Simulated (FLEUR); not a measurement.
# Anisotropy and Dzyaloshinskii–Moriya interaction of 2 ML V on W(001), 3 substrate layers with FLEUR

Wanted: anisotropy and Dzyaloshinskii–Moriya interaction for 2 ML V on W(001), 3 substrate layers, with the cost of each step.

Program: FLEUR MaX-R8.1. Level of theory: LDA (VWN); all-electron FLAPW film, Dirac cores, scalar-relativistic bands. Results are calculated unless marked as measured.

## (1) Starting point

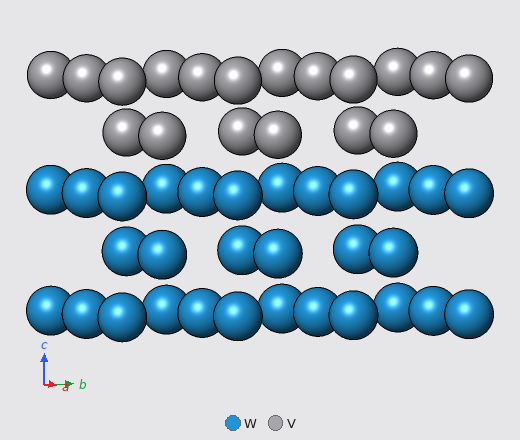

Start, viewed from the side, with the c axis up; tungsten blue, vanadium grey. 2×3×1 cells are drawn. Some periodic images of atoms are drawn too.

The cell holds 5 atoms: 3 W and 2 V. Its edges and angles: a = 3.165 Å, b = 3.165 Å, c = 20.169 Å, α = 90.0°, β = 90.0°, γ = 90.0°. Pseudomorphic film on a typed substrate lattice, hard-sphere layer spacings, unrelaxed. Vacuum lies along c.

Structure file:

```cif
data_structure
_symmetry_space_group_name_H-M 'P 1'
_symmetry_Int_Tables_number 1
_cell_length_a 3.1647
_cell_length_b 3.1647
_cell_length_c 20.1686
_cell_angle_alpha 90.000
_cell_angle_beta 90.000
_cell_angle_gamma 90.000
_cell_volume 201.99
loop_
_atom_site_label
_atom_site_type_symbol
_atom_site_fract_x
_atom_site_fract_y
_atom_site_fract_z
_atom_site_occupancy
W1 W 0.00000 0.00000 0.34708 1
W2 W 0.50000 0.50000 0.42553 1
W3 W 0.00000 0.00000 0.50399 1
V4 V 0.50000 0.50000 0.57981 1
V5 V 0.00000 0.00000 0.65292 1
```

## (2) The magnetic state

The force theorems are single passes in this state's potential, so it has to be converged first.

No symmetry is used, so that later steps may turn the spins freely; k and −k are joined. FLEUR takes the sheet as a true film: the images along c are dropped, heights are typed in bohr, and the vacuum on both sides is semi-infinite. inpgen writes inp.xml from crystal.txt; cutoffs, mixing, functional, smearing and local orbitals are then set in the file. The k list scf (kpts.xml, not shown) is a Γ-centred 10×10×1 mesh; where the ranks do not divide the number of points, some are split in two of half the weight.

inp.xml reads:

```
<?xml version="1.0" encoding="UTF-8" standalone="no"?>
<fleurInput fleurInputVersion="0.39">
   <comment>
      V2W3
   </comment>
   <calculationSetup>
      <cutoffs Kmax="3.6" Gmax="10.8" GmaxXC="10.8" numbands="0"/>
      <scfLoop itmax="120" minDistance="0.00002" maxIterBroyd="15" imix="Anderson" alpha="0.03" precondParam="0.0" spinf="2.0" sdNocoIR="T"/>
      <coreElectrons ctail="F" frcor="F" kcrel="0" coretail_lmax="0"/>
      <xcFunctional name="vwn" relativisticCorrections="F"/>
      <magnetism jspins="2" l_noco="F" l_ss="F">
         <qss>0.0 0.0 0.0</qss>
         <mtNocoParams l_mperp="F" l_mtNocoPot="F" l_relaxSQA="F" mag_mixing_scheme="0" mix_RelaxWeightOffD="1.0" l_constrained="F" mix_constr="1.0"/>
         <sourceFreeMag l_sourceFree="F" l_scaleMag="F" mag_scale="1.0"/>
      </magnetism>
      <soc l_soc="F" theta="0.0" phi="0.0" spav="F"/>
      <expertModes spex="0" secvar="F"/>
      <geometryOptimization l_f="F" forcealpha="1.0" forcemix="BFGS" epsdisp="0.00001" epsforce="0.00001"/>
      <ldaU l_linMix="F" mixParam="0.05" spinf="1.0"/>
   </calculationSetup>
   <cell>
      <bzIntegration valenceElectrons="68.0" mode="hist" fermiSmearingEnergy="0.00183747">
         <kPointListSelection listName="scf"/>
         <xi:include xmlns:xi="http://www.w3.org/2001/XInclude" href="kpts.xml"> </xi:include>
      </bzIntegration>
      <xi:include xmlns:xi="http://www.w3.org/2001/XInclude" href="sym.xml"> </xi:include>
      <filmLattice scale="1.0" dVac="17.38" dTilda="19.88">
         <bravaisMatrixFilm>
            <row-1>    5.9803973692603734     0.0000000000000000</row-1>
            <row-2>    0.0000000000000000     5.9803973692603734</row-2>
         </bravaisMatrixFilm>
         <vacuumEnergyParameters vacuum="1" spinUp="-.25" spinDown="-.25"/>
         <vacuumEnergyParameters vacuum="2" spinUp="-.25" spinDown="-.25"/>
      </filmLattice>
   </cell>
   <atomSpecies>
      <species name="Tungsten (1.001" element="W" atomicNumber="74">
         <mtSphere radius="2.46" gridPoints="813" logIncrement="0.016"/>
         <atomicCutoffs lmax="10" lnonsphr="8"/>
         <electronConfig flipSpins="F">
            <coreConfig>(1s1/2) (2s1/2) (2p1/2) (2p3/2) (3s1/2) (3p1/2) (3p3/2) (4s1/2) (3d3/2) (3d5/2) (4p1/2) (4p3/2) (4d3/2) (4d5/2) (4f5/2) (4f7/2)</coreConfig>
            <valenceConfig>(5s1/2) (5p1/2) (5p3/2) (6s1/2) (5d3/2) (5d5/2)</valenceConfig>
            <stateOccupation state="(5d3/2)" spinUp="0.8" spinDown="0.8"/>
            <stateOccupation state="(5d5/2)" spinUp="1.7005" spinDown="0.6995"/>
         </electronConfig>
         <energyParameters s="6" p="6" d="5" f="5"/>
         <lo type="SCLO" l="0" n="5" eDeriv="0"/>
         <lo type="SCLO" l="1" n="5" eDeriv="0"/>
      </species>
      <species name="Vanadium (1.500" element="V" atomicNumber="23">
         <mtSphere radius="2.41" gridPoints="797" logIncrement="0.015"/>
         <atomicCutoffs lmax="10" lnonsphr="8"/>
         <electronConfig flipSpins="F">
            <coreConfig>(1s1/2) (2s1/2) (2p1/2) (2p3/2)</coreConfig>
            <valenceConfig>(3s1/2) (3p1/2) (3p3/2) (4s1/2) (3d3/2) (3d5/2)</valenceConfig>
            <stateOccupation state="(3d3/2)" spinUp="0.6" spinDown="0.6"/>
            <stateOccupation state="(3d5/2)" spinUp="1.65" spinDown="0.15"/>
         </electronConfig>
         <energyParameters s="4" p="4" d="3" f="4"/>
         <lo type="SCLO" l="0" n="3" eDeriv="0"/>
         <lo type="SCLO" l="1" n="3" eDeriv="0"/>
      </species>
   </atomSpecies>
   <atomGroups>
      <atomGroup species="Tungsten (1.001">
         <filmPos label="                   1">.0000000000 .0000000000 -5.8284426511</filmPos>
         <force calculate="T" relaxXYZ="TTT"/>
         <nocoParams  alpha="0.0" beta="0.0"/>
      </atomGroup>
      <atomGroup species="Tungsten (1.001">
         <filmPos label="                   2">1.000/2.000 1.000/2.000 -2.8382429020</filmPos>
         <force calculate="T" relaxXYZ="TTT"/>
         <nocoParams  alpha="0.0" beta="0.0"/>
      </atomGroup>
      <atomGroup species="Tungsten (1.001">
         <filmPos label="                   3">.0000000000 .0000000000 .1519568471</filmPos>
         <force calculate="T" relaxXYZ="TTT"/>
         <nocoParams  alpha="0.0" beta="0.0"/>
      </atomGroup>
      <atomGroup species="Vanadium (1.500">
         <filmPos label="                   4">1.000/2.000 1.000/2.000 3.0416524062</filmPos>
         <force calculate="T" relaxXYZ="TTT"/>
         <nocoParams  alpha="0.0" beta="0.0"/>
      </atomGroup>
      <atomGroup species="Vanadium (1.500">
         <filmPos label="                   5">.0000000000 .0000000000 5.8284426511</filmPos>
         <force calculate="T" relaxXYZ="TTT"/>
         <nocoParams  alpha="0.0" beta="0.0"/>
      </atomGroup>
   </atomGroups>
   <output dos="F" band="F" slice="F">
      <bandDOS minEnergy="-.5*Htr" maxEnergy="0.5*Htr" sigma="0.015" storeEVData="T"/>
      <plotting iplot="0" polar="F">
         <plot TwoD="T" vec1="  1.0  0.0  0.0" vec2="  0.0  1.0  0.0" vec3="  0.0  0.0  1.0" zero="  0.0  0.0 -0.5" file="plot"/>
      </plotting>
      <moessbauerParams electricFieldGradient="F" isomerShift="F" coreHyperfine="F" valenceHyperfine="F"/>
   </output>
</fleurInput>
```

crystal.txt reads:

```
V2W3
&input film=T cartesian=F /
3.16469000000  0.00000000000  0.00000000000
0.00000000000  3.16469000000  0.00000000000
0.00000000000  0.00000000000  1.00000000000
1.8897261246
1.0 1.0 1.0

5
74 0.00000000000  0.00000000000  -5.82844265111 : 1.001
74 0.50000000000  0.50000000000  -2.83824290198 : 1.001
74 0.00000000000  0.00000000000  0.15195684715 : 1.001
23 0.50000000000  0.50000000000  3.04165240618 : 1.500
23 0.00000000000  0.00000000000  5.82844265111 : 1.500

&kpt div1=10 div2=10 div3=1 gamma=T /
```

Started as:

```console
$ OMP_NUM_THREADS=1 inpgen -f crystal.txt -nosym -noco > inpgen.log  # inp.xml is then edited as shown
$ OMP_NUM_THREADS=1 mpirun -n 4 fleur_MPI > fleur.log
```

What it wrote:

```text
Welcome to FLEUR        (www.flapw.de)
      MaX-Release 8.1          (www.max-centre.eu)

 ========== k-point set info ==========
 Selected k-point list: scf
 k-point list type: mesh
 0 x 0 x 0
 Number of k points: 52

 ------------Calculation Setup---------------------------
 Number of MPI-tasks      :            4
 Number of PE/node        :            4
 Number of OMP-threads    :            1
 k-points in parallel     :            4
 pe's per k-point         :            1
 No of k-point loops      :           13
 Eigenvalue solver        :       lapack
 Number of basis functions:          604
 Approximate size of matrices (H+S) per k-point:         0.011 GB
 --------------------------------------------------------
 Iteration:     1   Distance:      25.40443428 me/bohr^3
 Iteration:     2   Distance:      13.67386739 me/bohr^3
 Iteration:     3   Distance:      15.78152907 me/bohr^3
 Iteration:     4   Distance:      14.93726950 me/bohr^3
 Iteration:     5   Distance:      10.35536391 me/bohr^3
 Iteration:     6   Distance:      10.21654850 me/bohr^3
 Iteration:     7   Distance:       8.80936309 me/bohr^3
 Iteration:     8   Distance:      11.47600908 me/bohr^3
 Iteration:     9   Distance:       6.00215500 me/bohr^3
 Iteration:    10   Distance:       3.99989787 me/bohr^3
[... 61 iterations left out ...]
 Iteration:    72   Distance:       0.00007230 me/bohr^3
 Iteration:    73   Distance:       0.00007737 me/bohr^3
 Iteration:    74   Distance:       0.00007444 me/bohr^3
 Iteration:    75   Distance:       0.00005543 me/bohr^3
 Iteration:    76   Distance:       0.00010923 me/bohr^3
 Iteration:    77   Distance:       0.00010984 me/bohr^3
 Iteration:    78   Distance:       0.00002840 me/bohr^3
 Iteration:    79   Distance:       0.00004428 me/bohr^3
 Iteration:    80   Distance:       0.00003839 me/bohr^3
 Iteration:    81   Distance:       0.00001615 me/bohr^3

 ********************************************************************
 Run finished successfully
 Stop message:
   all done
 ********************************************************************

--- out.xml (last complete iteration) ---
<iteration numberForCurrentRun="   81" overallNumber="   81">
         [... left out ...]
         <bandgap value="0.0045088679" units="eV"/>
         <sumValenceSingleParticleEnergies value="-78.9478217091" units="Htr"/>
         <FermiEnergy value="-0.1374072327" units="Htr"/>
         <valenceDensity>
            <mtCharges spin="1">
               <mtCharge atomType="1" total="5.7969550" s="1.1877413" p="3.0461734" d="1.5473205" f="0.0129151"/>
               <mtCharge atomType="2" total="5.9778458" s="1.1998251" p="3.1250532" d="1.6239274" f="0.0237714"/>
               <mtCharge atomType="3" total="5.9326078" s="1.1970024" p="3.1154542" d="1.5960947" f="0.0199918"/>
               <mtCharge atomType="4" total="5.7075786" s="1.1624961" p="3.1431833" d="1.3862516" f="0.0125135"/>
               <mtCharge atomType="5" total="6.2460941" s="1.1567130" p="3.0716121" d="2.0118740" f="0.0047437"/>
            </mtCharges>
            <mtCharges spin="2">
               <mtCharge atomType="1" total="5.9324482" s="1.1911140" p="3.0501888" d="1.6750786" f="0.0132181"/>
               <mtCharge atomType="2" total="5.9713792" s="1.2000273" p="3.1252848" d="1.6155543" f="0.0250297"/>
               <mtCharge atomType="3" total="5.9585249" s="1.1981803" p="3.1188444" d="1.6165085" f="0.0207622"/>
               <mtCharge atomType="4" total="6.0016203" s="1.1648159" p="3.1482425" d="1.6750948" f="0.0108957"/>
               <mtCharge atomType="5" total="5.2003929" s="1.1476731" p="3.0694323" d="0.9771918" f="0.0049253"/>
            </mtCharges>
            <spinDependentCharge spin="1" total="34.3388013" interstitial="4.5099636" mtSpheres="29.6610812" vacuum1="0.0806357" vacuum2="0.0871208"/>
            <spinDependentCharge spin="2" total="33.6611989" interstitial="4.4608052" mtSpheres="29.0643654" vacuum1="0.0416947" vacuum2="0.0943336"/>
            <totalCharge value="68.0000001866"/>
         </valenceDensity>
         [... left out ...]
         <allElectronCharges>
            <spinDependentCharge spin="1" total="134.3388013" interstitial="4.5219141" mtSpheres="129.6491308" vacuum1="0.0806357" vacuum2="0.0871208"/>
            <spinDependentCharge spin="2" total="133.6611989" interstitial="4.4727890" mtSpheres="129.0523816" vacuum1="0.0416947" vacuum2="0.0943336"/>
            <totalCharge value="268.0000002214"/>
         </allElectronCharges>
         <magneticMomentsInMTSpheres units="muBohr">
            <globalMagMoment atomType="1" vec="0.00000   0.00000  -0.13547"/>
            <localMagMoment atomType="1" vec="0.00000   0.00000  -0.13547"/>
            <globalMagMoment atomType="2" vec="0.00000   0.00000   0.00647"/>
            <localMagMoment atomType="2" vec="0.00000   0.00000   0.00647"/>
            <globalMagMoment atomType="3" vec="0.00000   0.00000  -0.02591"/>
            <localMagMoment atomType="3" vec="0.00000   0.00000  -0.02591"/>
            <globalMagMoment atomType="4" vec="0.00000   0.00000  -0.29404"/>
            <localMagMoment atomType="4" vec="0.00000   0.00000  -0.29404"/>
            <globalMagMoment atomType="5" vec="0.00000   0.00000   1.04570"/>
            <localMagMoment atomType="5" vec="0.00000   0.00000   1.04570"/>
         </magneticMomentsInMTSpheres>
         <moessbauerParams unitsHFF="kG" unitsIS="e/bohr^3" unitsEFG="Htr/bohr^2">
         </moessbauerParams>
         <totalEnergy value="   -50364.9446060089" units="Htr">
            <sumOfEigenvalues value="   -30915.0453966523">
               <coreElectrons value="-30836.0975749432"/>
               <valenceElectrons value="-78.9478217091"/>
            </sumOfEigenvalues>
            <densityCoulombPotentialIntegral value="-86057.5036963708"/>
            <densityEffectivePotentialIntegral value="-87430.2993691265"/>
            <chargeDenXCDenIntegral value="-1034.5094834651"/>
            <FockExchangeEnergyValence value="0.0000000000"/>
            <FockExchangeEnergyCore value="0.0000000000"/>
            <atomTypeDependentContributions atomType="1">
               <electronNucleiInteractionDifferentMTs value="20159.5388793103"/>
               <MadelungTerm value="-25.9085108027"/>
            </atomTypeDependentContributions>
            <atomTypeDependentContributions atomType="2">
               <electronNucleiInteractionDifferentMTs value="20163.4354700244"/>
               <MadelungTerm value="-22.4717969007"/>
            </atomTypeDependentContributions>
            <atomTypeDependentContributions atomType="3">
               <electronNucleiInteractionDifferentMTs value="20162.3751321183"/>
               <MadelungTerm value="-23.5228719805"/>
            </atomTypeDependentContributions>
            <atomTypeDependentContributions atomType="4">
               <electronNucleiInteractionDifferentMTs value="1125.6155186001"/>
               <MadelungTerm value="-4.3209809921"/>
            </atomTypeDependentContributions>
            <atomTypeDependentContributions atomType="5">
               <electronNucleiInteractionDifferentMTs value="1124.2770831123"/>
               <MadelungTerm value="-5.4710029912"/>
            </atomTypeDependentContributions>
            <tkbTimesEntropy value="0.0023062512"/>
            <freeEnergy value="-50364.9469122601"/>
            <extrapolationTo0K value="-50364.9457591345"/>
         </totalEnergy>
         <densityConvergence units="me/bohr^3">
            <chargeDensity spin="1" distance="0.0000089874"/>
            <chargeDensity spin="2" distance="0.0000094191"/>
            <overallChargeDensity distance="0.0000088352"/>
            <spinDensity distance="0.0000161532"/>
         </densityConvergence>
      </iteration>
```

Run time: 14 min. Hardware: 4 MPI ranks of Intel Xeon Platinum 8488C (Sapphire Rapids), shared host; peak memory 1.6 GiB; 58 min of CPU time.

Spin moment in the muffin-tin sphere by atom:

```tsv
atom	spin moment in the muffin-tin sphere (μB)
W1	-0.14
W2	0.01
W3	-0.03
V4	-0.29
V5	1.05
```

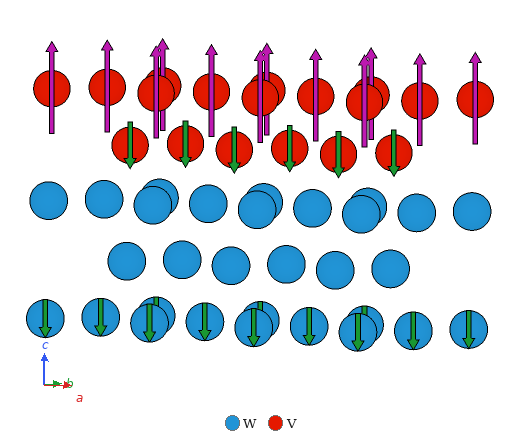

Spin moment in the muffin-tin sphere as arrows, the longest 1.05 μB. Up and down stand for the sign. Arrows give size and sign along the axis of quantisation, drawn up and down the page. Each arrow also spans its atom, so small moments look longer than they are. The two directions have two colours. 3×2×1 cells are drawn. Some periodic images of atoms are drawn too.

This step gave:

| Item | Value |
| --- | --- |
| free energy | -1370500.0237 eV |
| program's band gap on this mesh (in a metal only a level spacing) | 0.004509 eV |
| magnetization | 0.6776 μB |
| final state | ferrimagnetic |

The typed pattern was not kept: a seeded moment turned or collapsed.

After 81 cycles the largest moment stands at 1.05 μB.

## (3) Energy against the direction of the moments

Anisotropy is a small difference, so it is taken from sums over occupied states at a frozen potential, where most errors cancel.

One pass with spin–orbit coupling for each direction, from the saved density. The k list mae (kpts.xml, not shown) is a Γ-centred 20×20×1 mesh.

Edit inp.xml of step 2 so:

```diff
@@ -6,4 +6,4 @@
    <calculationSetup>
-      <cutoffs Kmax="3.6" Gmax="10.8" GmaxXC="10.8" numbands="0"/>
-      <scfLoop itmax="120" minDistance="0.00002" maxIterBroyd="15" imix="Anderson" alpha="0.03" precondParam="0.0" spinf="2.0" sdNocoIR="T"/>
+      <cutoffs Kmax="3.6" Gmax="10.8" GmaxXC="10.8" numbands="188"/>
+      <scfLoop itmax="1" minDistance="0.00002" maxIterBroyd="15" imix="Anderson" alpha="0.03" precondParam="0.0" spinf="2.0" sdNocoIR="T"/>
       <coreElectrons ctail="F" frcor="F" kcrel="0" coretail_lmax="0"/>
@@ -15,3 +15,3 @@
       </magnetism>
-      <soc l_soc="F" theta="0.0" phi="0.0" spav="F"/>
+      <soc l_soc="T" theta="0.0" phi="0.0" spav="F"/>
       <expertModes spex="0" secvar="F"/>
@@ -22,3 +22,3 @@
       <bzIntegration valenceElectrons="68.0" mode="hist" fermiSmearingEnergy="0.00183747">
-         <kPointListSelection listName="scf"/>
+         <kPointListSelection listName="mae"/>
          <xi:include xmlns:xi="http://www.w3.org/2001/XInclude" href="kpts.xml"> </xi:include>
@@ -97,2 +97,5 @@
    </output>
+   <forceTheorem>
+      <MAE theta="0.0 1.5707963 1.5707963" phi="0.0 0.0 1.5707963"/>
+   </forceTheorem>
 </fleurInput>
```

Started as:

```console
$ OMP_NUM_THREADS=1 mpirun -n 4 fleur_MPI -warn_only > fleur.log
```

What it wrote:

```text
[banner, memory and clock lines left out]
Welcome to FLEUR        (www.flapw.de)
      MaX-Release 8.1          (www.max-centre.eu)

 ========== k-point set info ==========
 Selected k-point list: mae
 k-point list type: mesh
 0 x 0 x 0
 Number of k points: 400

 [... set-up left out ...]
 ********************************************************************
 Run finished successfully
 Stop message:
   Forcetheorem MAE
 ********************************************************************

--- out.xml (force theorem) ---
<Forcetheorem_MAE Angles="3" units="Htr">
            <Angle theta="0.0000000" phi="0.0000000" ev-sum="-79.043517604"/>
            <Angle theta="1.5707963" phi="0.0000000" ev-sum="-79.043507219"/>
            <Angle theta="1.5707963" phi="1.5707963" ev-sum="-79.043507219"/>
         </Forcetheorem_MAE>
```

Run time: 6.6 min. Hardware: 4 MPI ranks; peak memory 3.5 GiB; 26 min of CPU time.

Anisotropy energies, by row:

```tsv
axis	x	y	z	band energy less the first axis' (meV a cell)
z	0	0	1	0
x	1	0	0	0.2826
y	0	1	0	0.2826
```

Shape anisotropy is not in these numbers.

[end of part 1 of 2]

[Logs and program files are shortened in this print: banners, set-up blocks, solver, clock and traceback lines can be left out without a mark of their own.]

[Logs are printed without paths, hosts, clocks, repeated set-up lines and the standing remarks that a program may print on its own settings, such as how far it seeks lower states.]

[Hosts, paths, dates, database ids (printed as entryN), source tags and the programs' standing remarks are cut or masked in the printed files.]

[Where a cell is said to come from a database of computed structures, the database is the Materials Project.]
